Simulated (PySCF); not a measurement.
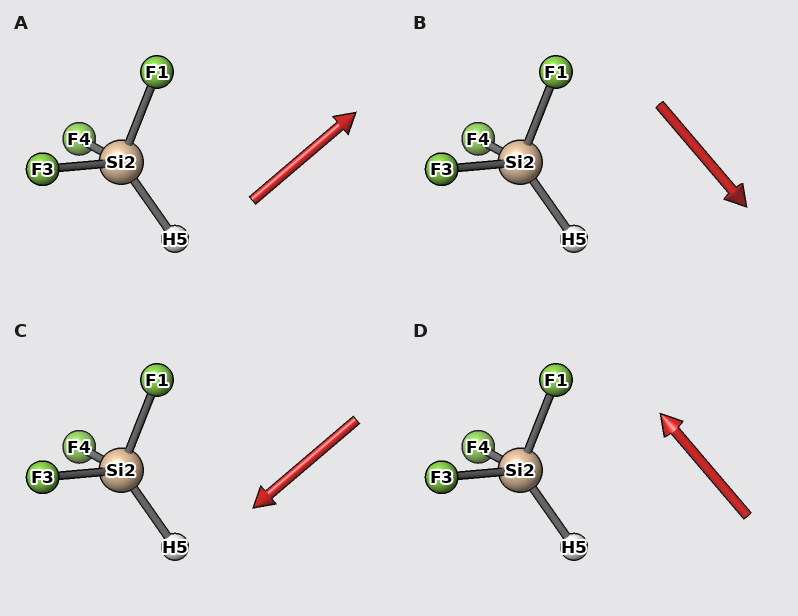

The same molecule four times, each with an arrow. Geometry: a frame of a GFN2-xTB molecular-dynamics simulation, not a minimum. Properties computed with PBE0/pcSseg-1, gas phase (PySCF 2.14.0).

Which arrow points along the dipole moment, from the negative to the positive end?

Answer. B. The dipole moment is 2.46 D; it points from the side of F1, F3 to the side of H5 (the outermost atoms at the two ends).

The PBE0/pcSseg-1 NMR shielding run behind this (5 atoms in its input) took 12 s on one thread (processor not recorded).
